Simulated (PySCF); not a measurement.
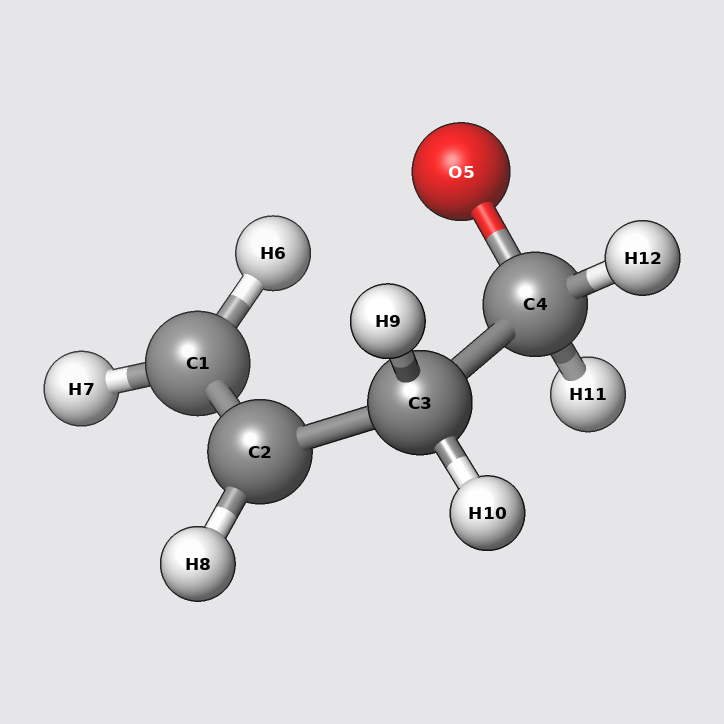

State: neutral, doublet. The geometry was computed by an optimisation with GFN2-xTB. No frequency run is at hand to confirm it as a minimum. Properties computed with UKS B3LYP, pcH-1 on C H O, non-relativistic (PySCF 2.14.0).

Give the isotropic hyperfine couplings (Fermi-contact term alone) of C1, C2, C3, C4, O5, H6, H7, H8, H9, H10, H11, H12.

```tsv
atom	isotope	a_iso (MHz)
C1	13C	38.3
C2	13C	−3.1
C3	13C	18.6
C4	13C	−38.8
O5	17O	−51.9
H6	1H	19.0
H7	1H	29.1
H8	1H	40.1
H9	1H	−6.1
H10	1H	−1.9
H11	1H	6.6
H12	1H	258.8
```

The run warned: orbitally degenerate or nearly so: second-order g, spin-orbit hyperfine and D do not apply.

Time and hardware: the PySCF run behind this (12 atoms in its input) took 26 s (wall time) on one thread of Arm Neoverse V1, with a peak memory of 0.77 GiB. The host was shared, so the time is rough.
